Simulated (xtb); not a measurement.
# CH4B2F2O: energy and gradient calculation

- system: CH4B2F2O
- method: GFN-FF (xtb 6.7.1)

The geometry was optimised with GFN2-xTB.

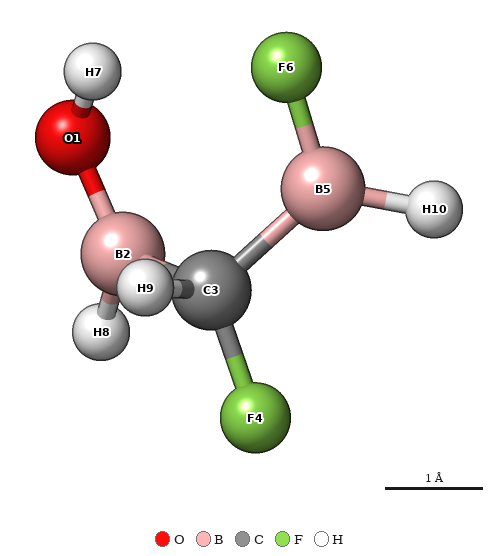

Fig. 1: The structure as given in the input (ball-and-stick view, seen at a tilt; atoms are numbered from 1 in the order of the input). Bond lengths as drawn: B–C 1.57 to 1.62 Å, B–F 1.32 Å, B–H 1.17 Å, B–O 1.32 Å, C–F 1.40 Å, C–H 1.10 Å and H–O 0.96 Å.

## Input (coord)
```
$coord
     -0.073623729815     -1.293196278865      3.418760223844  o
     -0.749522072810     -1.941750284837      1.109307029678  b
      0.368836745004     -0.509489060460     -1.361283111135  c
     -0.646683177108     -1.484587740767     -3.591840239599  f
      0.034071762027      2.424934357642     -1.105244118510  b
      1.198691075373      3.502229426769      0.830836987953  f
      1.051538102048      0.113855999009      3.639102289976  h
     -2.179723495711     -3.607600555478      0.878363599987  h
      2.386913068015     -1.007677558695     -1.427385730975  h
     -1.233462036066      3.706338745490     -2.384758780233  h
$end
```

Command:
```bash
xtb coord -c 0 --gff --grad > xtb.out
```

## What the program printed
```
* xtb version 6.7.1
   ID    Z sym.   atoms
    1    8 o      1
    2    5 b      2, 5
    3    6 c      3
    4    9 f      4, 6
    5    1 h      7-10

           -------------------------------------------------
          |                Calculation Setup                |
           -------------------------------------------------

          program call               : xtb coord -c 0 --gff --grad
          coordinate file            : coord
          omp threads                :                     1

          ==================== Thresholds ====================
          CN  :   150.00000
          rep :   500.00000
          disp:  2500.00000
          HB1 :   250.00000
          HB2 :   450.00000

          Pauling EN used:
          Z : 1  EN :  2.20
          Z : 5  EN :  2.04
          Z : 6  EN :  2.55
          Z : 8  EN :  3.44
          Z : 9  EN :  3.98
          electric field strengths (au): 0.000

           -------------------------------------------------
          |           Force Field Initialization            |
           -------------------------------------------------

          distances ...
          ----------------------------------------
          generating topology and atomic info file ...
          pair mat ...
          computing topology distances matrix with Floyd-Warshall algo ...
          making topology EEQ charges ...
          #fragments for EEQ constrain: 1
          ----------------------------------------
          generating topology and atomic info file ...
          pair mat ...
          computing topology distances matrix with Floyd-Warshall algo ...
          making topology EEQ charges ...
          #fragments for EEQ constrain: 1
          rings ...
          # BATM   42
          # H in HB   4

  atom   neighbors  erfCN metchar sp-hybrid imet pi  qest     coordinates
    1  o       2    1.92   0.00         3    0    1  -0.407   -0.073624   -1.293196    3.418760
    2  b       3    2.76   0.02         2    0    1   0.150   -0.749522   -1.941750    1.109307
    3  c       4    3.48   0.00         3    0    0   0.070    0.368837   -0.509489   -1.361283
    4  f       1    0.98   0.00         0    0    0  -0.239   -0.646683   -1.484588   -3.591840
    5  b       3    2.77   0.02         2    0    1   0.138    0.034072    2.424934   -1.105244
    6  f       1    0.98   0.00         0    0    1  -0.243    1.198691    3.502229    0.830837
    7  h       1    0.97   0.00         0    0    0   0.272    1.051538    0.113856    3.639102
    8  h       1    0.96   0.01         0    0    0   0.079   -2.179723   -3.607601    0.878364
    9  h       1    0.97   0.01         0    0    0   0.096    2.386913   -1.007678   -1.427386
   10  h       1    0.96   0.01         0    0    0   0.085   -1.233462    3.706339   -2.384759

          #atoms :   10
          #bonds :   9
          #angl  :   13
          #tors  :   16
          #nmol  :   1
          #optfrag :   1
           -------------------------------------------------
          |                   G F N - F F                   |
          |          A general generic force-field          |
          |                  Version 1.0.3                  |
           -------------------------------------------------
          Number of HB bonds (bound hydrogen)     10
          Number of HB bonds (unbound hydrogen)   2
          Number of XB bonds                      0

 E+G (total)                   0 d,  0 h,  0 min,  0.000 sec
 distance/D3 list               ...        0 min,  0.000 sec (  1.190%)
 non bonded repulsion           ...        0 min,  0.000 sec (  7.605%)
 dCN                            ...        0 min,  0.000 sec (  8.538%)
 EEQ energy and q               ...        0 min,  0.000 sec ( 11.765%)
 D3                             ...        0 min,  0.000 sec (  9.976%)
 EEQ gradient                   ...        0 min,  0.000 sec (  2.606%)
 bonds                          ...        0 min,  0.000 sec (  8.809%)
 bend and torsion               ...        0 min,  0.000 sec ( 14.254%)
 bonded ATM                     ...        0 min,  0.000 sec (  3.784%)
 HB/XB (incl list setup)        ...        0 min,  0.000 sec ( 22.543%)

         :::::::::::::::::::::::::::::::::::::::::::::::::::::
         ::                     SUMMARY                     ::
         :::::::::::::::::::::::::::::::::::::::::::::::::::::
         :: total energy              -1.135435054298 Eh    ::
         :: gradient norm              0.064499478172 Eh/a0 ::
         ::.................................................::
         :: bond energy               -1.082627565695 Eh    ::
         :: angle energy               0.003761718377 Eh    ::
         :: torsion energy             0.000266700331 Eh    ::
         :: repulsion energy           0.055088008212 Eh    ::
         :: electrostat energy        -0.109112363540 Eh    ::
         :: dispersion energy         -0.003459525437 Eh    ::
         :: HB energy                 -0.000054548118 Eh    ::
         :: XB energy                  0.000000000000 Eh    ::
         :: bonded atm energy          0.000702521572 Eh    ::
         :: external energy            0.000000000000 Eh    ::
         :: add. restraining           0.000000000000 Eh    ::
         :: total charge               0.000000000000 e     ::
         :::::::::::::::::::::::::::::::::::::::::::::::::::::

           -------------------------------------------------
          |                Property Printout                |
           -------------------------------------------------

molecular dipole:
                 x           y           z       tot (Debye)
 q only:        0.022      -0.131      -0.012       0.339

           -------------------------------------------------
          | TOTAL ENERGY               -1.135435054298 Eh   |
          | GRADIENT NORM               0.064499478172 Eh/α |
           -------------------------------------------------
########################################################################
[WARNING] Runtime exception occurred
-1- gfnff_setup: Could not read topology file.
########################################################################

------------------------------------------------------------------------
------------------------------------------------------------------------
 total:
 *  cpu-time:     0 d,  0 h,  0 min,  0.002 sec
 * ratio c/w:     1.000 speedup
 SCF:
 *  cpu-time:     0 d,  0 h,  0 min,  0.000 sec
 * ratio c/w:     0.996 speedup
```

## Standard error
```
normal termination of xtb
```

## Summary

| quantity | value |
| --- | --- |
| outcome | converged |
| total energy | −1.135435 hartree |
| dispersion energy | −0.003460 hartree |
| largest force | 1.996 eV/Å |
| dipole moment | 0.34 D |
| hardware | 1 thread of Arm Neoverse V2, 24 GiB of memory available, shared host |
| peak memory | 0.074 GiB |
